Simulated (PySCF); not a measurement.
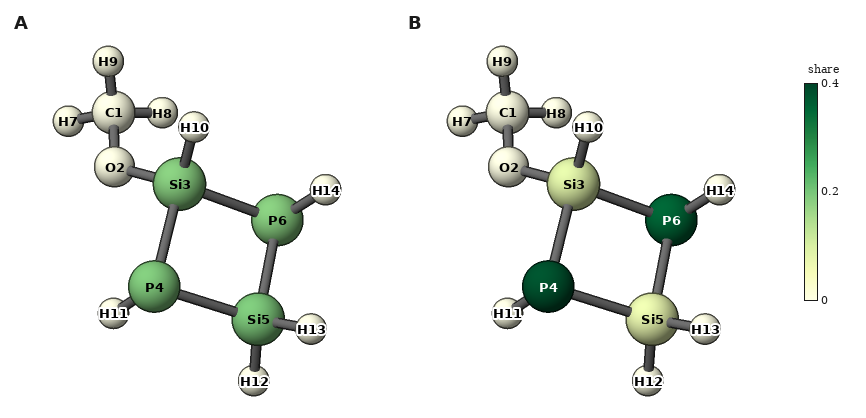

Each panel colours the atoms by their Löwdin share in one orbital (up to four of the largest shares; other atoms are shown as zero). Computed geometry: GFN2-xTB optimisation. No frequency run is at hand to confirm it as a minimum. Computed with PBE0/def2-SVPD (PySCF 2.14.0).

**The panels show the HOMO, LUMO, in some order. Which is which?**

A: LUMO, −0.68 eV; Si5 0.19, P4 0.19, Si3 0.18, P6 0.18
B: HOMO, −6.57 eV; P4 0.38, P6 0.35, Si3 0.09, Si5 0.07

The geometry is semi-empirical. Around P, Si such bond lengths and angles can be off by a tenth of an ångström or more and by several degrees, and values that hang on the shape move with them.

The TDDFT PBE0/def2-SVPD run behind this (14 atoms in its input) took 28 s (wall time) on one thread (processor not recorded).
